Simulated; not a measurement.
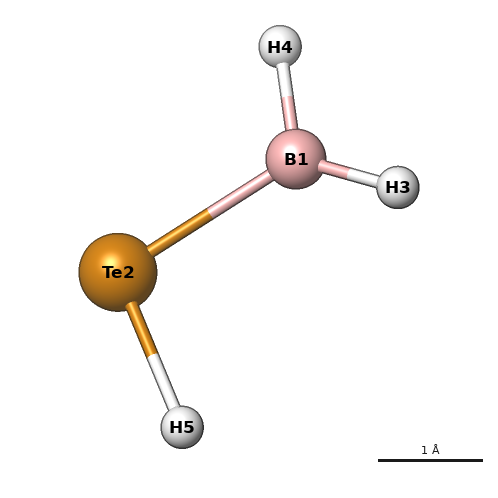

The picture comes from a calculation with the program.

The view is orthographic, and the bar gives the scale. Geometry: atoms displaced at random (about 0.07 Å) from a stationary point of GFN2-xTB.

Give an XYZ file in the frame of the picture: x to the right, y up, z towards the viewer, origin at the mean of the atomic positions.

```xyz
5
BH3Te
B    0.40   0.57  -0.03
Te  -1.32  -0.52  -0.35
H    1.38   0.30   0.50
H    0.24   1.66  -0.51
H   -0.70  -2.01   0.40
```

Run time: the CCSD(T)/def2-TZVPP run behind this (5 atoms in its input) took 22 s on 4 threads (processor not recorded). The program was a development build.
